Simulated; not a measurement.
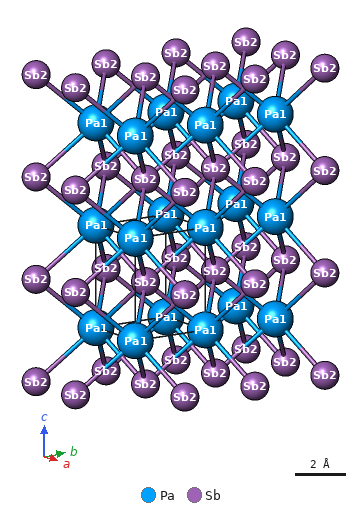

This is the input geometry for a relaxation of a crystal of PaSb (built on the WC type) (coarse preliminary run). Style: ball-and-stick. Shown: the cell of the calculation, repeated 1 × 2 × 2 with one cell outlined, slightly off an axis.

Case: volume 35.439 Å^3/atom.

The calculation used DFT PBEsol, scalar-relativistic, plane waves, PAW.

Input file:
```yaml
crystal:
  lattice:
    - [4.4456515156, 0.0, 0.0]
    - [-2.2228257578, 3.8500471489, 0.0]
    - [0.0, 0.0, 4.1409935938]
  atoms:
    - { symbol: Pa, position: [0.0, 0.0, 0.0], spin: 1.46 }
    - { symbol: Sb, position: [0.6666666667, 0.3333333333, 0.5] }
basis:
  ecutwfc: 420
  ecutrho_ratio: 4
kpoints:
  mp_grid: { grid: [6, 6, 4] }
hamiltonian:
  xc: pbesol
scf:
  occupations: { method: gaussian, width: 0.05 }
output:
  forces: true
  stress: true
  eigenvalues: true
  populations: true
magnetization:
  spin_polarized: true
relax:
  f_tol: 0.04
  max_steps: 40
  cell: { stress_tol: 0.4, fix: [volume] }
```

Command:
```bash
dft run input.yaml --threads 4 --pin off --max-ram 4096MiB --backend cpu --events-out ev --progress --plain --runs-dir out
```

**Predict the outcome.**

The atoms keep their places relative to the cell (all moves are under 0.005 Å). The drawn cell changes at constant volume: a = b 4.446 → 4.424 Å (−0.5 %), c 4.141 → 4.181 Å (+1.0 %). The space group stays P-6m2 (No. 187). The energy falls by 0.9 meV per atom in 1 accepted move (2 points after the start). All forces vanish by symmetry, so only the cell relaxes. Pressure: −10.76 GPa at the start and −10.89 GPa at the end. The SCF was repeated once at an unchanged geometry on a basis and grid sized afresh for the cell, which shifted the energy by less than 0.05 meV per atom at most. The run took 11 s on 4 threads of Intel(R) Xeon(R) Platinum 8259CL CPU @ 2.50GHz (Skylake/Cascade Lake), with other jobs on the host, peak memory 0.53 GiB.

The structure at the end:

```
CELL_PARAMETERS angstrom
4.42441 0.00000 0.00000
-2.21221 3.83165 0.00000
0.00000 0.00000 4.18085
ATOMIC_POSITIONS crystal
Pa 0.00000 0.00000 0.00000
Sb 0.66667 0.33333 0.50000
```

After the run, drawn alike:

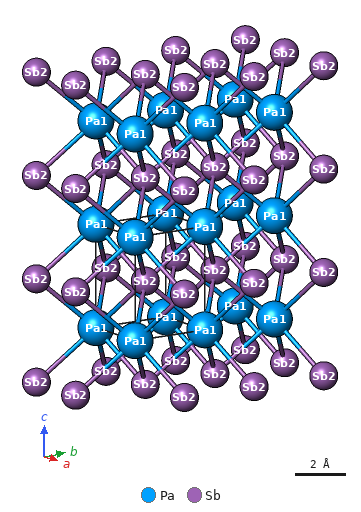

Limits of the set-up: the k-point mesh is coarse for a cell with partly filled bands.
